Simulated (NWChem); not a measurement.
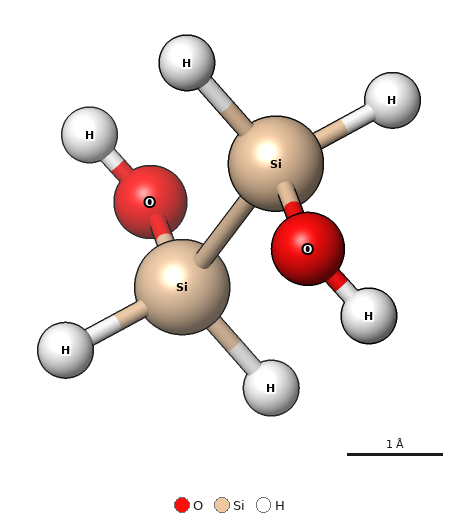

*The input geometry (ball-and-stick view, seen at a tilt).*

Bond lengths as drawn: H–O 0.96 Å, H–Si 1.49 Å, O–Si 1.66 Å and Si–Si 2.36 Å.

Single-point calculation of Si$_{2}$H$_{6}$O$_{2}$ (part 1 of 2)

Si$_{2}$H$_{6}$O$_{2}$, multiplicity 3, SMILES O[SiH2][SiH2]O, computed with SVWN5/6-31G*, UKS (NWChem 7.3.0).

The geometry is that of the parent species in another charge or spin state. The geometry comes from this level: PBE0-D4/def2-TZVP.

## The input
```
start struct
memory 2200 mb
charge 0
geometry noautosym nocenter noautoz
   load format xyz struct.xyz
end
basis spherical bse
   O library 6-31G*
   Si library 6-31G*
   H library 6-31G*
end
dft
   xc slater vwn_5
   mult 3
   grid xfine
   convergence energy 1e-08
   maxiter 100
   mulliken
   noprint "final vectors analysis"
end
task dft energy
```

## File struct.xyz
```
10

O     -1.023300     1.887700     1.029000
Si     0.114300     0.686000     0.959700
Si    -0.148600    -0.673600    -0.947700
O      0.987200    -1.877000    -1.014900
H     -1.013300     2.545500     0.332800
H     -0.079100    -0.112900     2.199100
H      1.498300     1.246700     0.986300
H     -1.533500    -1.232000    -0.975500
H      0.047500     0.124300    -2.187300
H      0.975700    -2.534100    -0.318000
```

Hardware: 1 thread of Intel Xeon (Sapphire Rapids), 32 GiB of memory available, shared host.

Run as:
```bash
nwchem struct.nw > struct.out
```

## The program's output
```
Northwest Computational Chemistry Package (NWChem) 7.3.0
             --------------------------------------------------------

           Job information
           ---------------

    nwchem branch   = 7.3.0
    use scalapack   = T
    input           = struct.nw
    prefix          = struct.
    data base       = ./struct.db
    status          = startup
    nproc           =        1

           Memory information
           ------------------

    heap     =     72089594 doubles =      550.0 Mbytes
    stack    =     72089599 doubles =      550.0 Mbytes
    global   =    144179200 doubles =     1100.0 Mbytes (distinct from heap & stack)
    total    =    288358393 doubles =     2200.0 Mbytes
    verify   = yes
    hardfail = no

           Directory information
           ---------------------

  0 permanent = .
  0 scratch   = .

                                NWChem Input Module
                                -------------------

 Scaling coordinates for geometry "geometry" by  1.889725989
 (inverse scale =  0.529177249)

                             Geometry "geometry" -> ""
                             -------------------------

 Output coordinates in angstroms (scale by  1.889725989 to convert to a.u.)

  No.       Tag          Charge          X              Y              Z
 ---- ---------------- ---------- -------------- -------------- --------------
    1 O                    8.0000    -1.02330000     1.88770000     1.02900000
    2 Si                  14.0000     0.11430000     0.68600000     0.95970000
    3 Si                  14.0000    -0.14860000    -0.67360000    -0.94770000
    4 O                    8.0000     0.98720000    -1.87700000    -1.01490000
    5 H                    1.0000    -1.01330000     2.54550000     0.33280000
    6 H                    1.0000    -0.07910000    -0.11290000     2.19910000
    7 H                    1.0000     1.49830000     1.24670000     0.98630000
    8 H                    1.0000    -1.53350000    -1.23200000    -0.97550000
    9 H                    1.0000     0.04750000     0.12430000    -2.18730000
   10 H                    1.0000     0.97570000    -2.53410000    -0.31800000

      Atomic Mass
      -----------

      O                 15.994910
      Si                27.976930
      H                  1.007825

 Effective nuclear repulsion energy (a.u.)     221.9017558769

            Nuclear Dipole moment (a.u.)
            ----------------------------
        X                 Y               Z
 ---------------- ---------------- ----------------
    -1.6504866784     0.5606817008     0.6013108096

            XYZ format geometry
            -------------------
    10
 geometry
 O                    -1.02330000     1.88770000     1.02900000
 Si                    0.11430000     0.68600000     0.95970000
 Si                   -0.14860000    -0.67360000    -0.94770000
 O                     0.98720000    -1.87700000    -1.01490000
 H                    -1.01330000     2.54550000     0.33280000
 H                    -0.07910000    -0.11290000     2.19910000
 H                     1.49830000     1.24670000     0.98630000
 H                    -1.53350000    -1.23200000    -0.97550000
 H                     0.04750000     0.12430000    -2.18730000
 H                     0.97570000    -2.53410000    -0.31800000

 ==============================================================================
                                internuclear distances
 ------------------------------------------------------------------------------
       center one      |      center two      | atomic units |  angstroms
 ------------------------------------------------------------------------------
    2 Si               |   1 O                |     3.12978  |     1.65621
    3 Si               |   2 Si               |     4.45423  |     2.35708
    4 O                |   3 Si               |     3.12961  |     1.65612
    5 H                |   1 O                |     1.81009  |     0.95786
    6 H                |   2 Si               |     2.81040  |     1.48720
    7 H                |   2 Si               |     2.82231  |     1.49350
    8 H                |   3 Si               |     2.82230  |     1.49350
    9 H                |   3 Si               |     2.81036  |     1.48718
   10 H                |   4 O                |     1.81018  |     0.95791
 ------------------------------------------------------------------------------
                         number of included internuclear distances:          9
 ==============================================================================

 ==============================================================================
                                 internuclear angles
 ------------------------------------------------------------------------------
        center 1       |       center 2       |       center 3       |  degrees
 ------------------------------------------------------------------------------
    2 Si               |   1 O                |   5 H                |   117.43
    1 O                |   2 Si               |   3 Si               |   112.07
    1 O                |   2 Si               |   6 H                |   105.40
    1 O                |   2 Si               |   7 H                |   111.31
    3 Si               |   2 Si               |   6 H                |   110.49
    3 Si               |   2 Si               |   7 H                |   109.53
    6 H                |   2 Si               |   7 H                |   107.90
    2 Si               |   3 Si               |   4 O                |   112.05
    2 Si               |   3 Si               |   8 H                |   109.52
    2 Si               |   3 Si               |   9 H                |   110.51
    4 O                |   3 Si               |   8 H                |   111.32
    4 O                |   3 Si               |   9 H                |   105.40
    8 H                |   3 Si               |   9 H                |   107.90
    3 Si               |   4 O                |  10 H                |   117.43
 ------------------------------------------------------------------------------
                            number of included internuclear angles:         14
 ==============================================================================

                      Basis "ao basis" -> "" (spherical)
                      -----
  [basis functions not shown]

 Summary of "ao basis" -> "" (spherical)
 ------------------------------------------------------------------------------
       Tag                 Description            Shells   Functions and Types
 ---------------- ------------------------------  ------  ---------------------
 O                           6-31G*                  6       14   3s2p1d
 Si                          6-31G*                  8       18   4s3p1d
 H                           6-31G*                  2        2   2s

                                 NWChem DFT Module
                                 -----------------

 Summary of "ao basis" -> "ao basis" (spherical)
 ------------------------------------------------------------------------------
       Tag                 Description            Shells   Functions and Types
 ---------------- ------------------------------  ------  ---------------------
 O                           6-31G*                  6       14   3s2p1d
 Si                          6-31G*                  8       18   4s3p1d
 H                           6-31G*                  2        2   2s

  Caching 1-el integrals
  itol2e modified to match energy
  convergence criterion.
  tol_rho modified to match energy
  convergence criterion.

            General Information
            -------------------
          SCF calculation type: DFT
          Wavefunction type:  spin polarized.
          No. of atoms     :    10
          No. of electrons :    50
           Alpha electrons :    26
            Beta electrons :    24
          Charge           :     0
          Spin multiplicity:     3
          Use of symmetry is: off; symmetry adaption is: off
          Maximum number of iterations: 100
          AO basis - number of functions:    76
                     number of shells:    40
          Convergence on energy requested:  1.00D-08
          Convergence on density requested:  1.00D-05
          Convergence on gradient requested:  5.00D-04

              XC Information
              --------------
                        Slater Exchange Functional  1.000 local
                      VWN V Correlation Functional  1.000 local

             Grid Information
             ----------------
          Grid used for XC integration:  xfine
          Radial quadrature: Mura-Knowles
          Angular quadrature: Lebedev.
          Tag              B.-S. Rad. Rad. Pts. Rad. Cut. Ang. Pts.
          ---              ---------- --------- --------- ---------
          O                   0.60      100          12.0      1454
          Si                  1.10      125          10.0      1454
          H                   0.35      100          13.0      1202
          Grid pruning is: on
          Number of quadrature shells:  1050
          Spatial weights used:  Erf1

          Convergence Information
          -----------------------
          Convergence aids based upon iterative change in
          total energy or number of iterations.
          Levelshifting, if invoked, occurs when the
          HOMO/LUMO gap drops below (HL_TOL):  1.00D-02
          DIIS, if invoked, will attempt to extrapolate
          using up to (NFOCK): 10 stored Fock matrices.

                    Damping( 0%)  Levelshifting(0.5)       DIIS
                  --------------- ------------------- ---------------
          dE  on:    start            ASAP                start
          dE off:    2 iters        100 iters           100 iters
```

Cost: the NWChem run behind this (10 atoms in its input) took 29 s of wall time on one thread of Intel Xeon Platinum 8488C (Sapphire Rapids). The machine was shared with other jobs, which can slow a run.
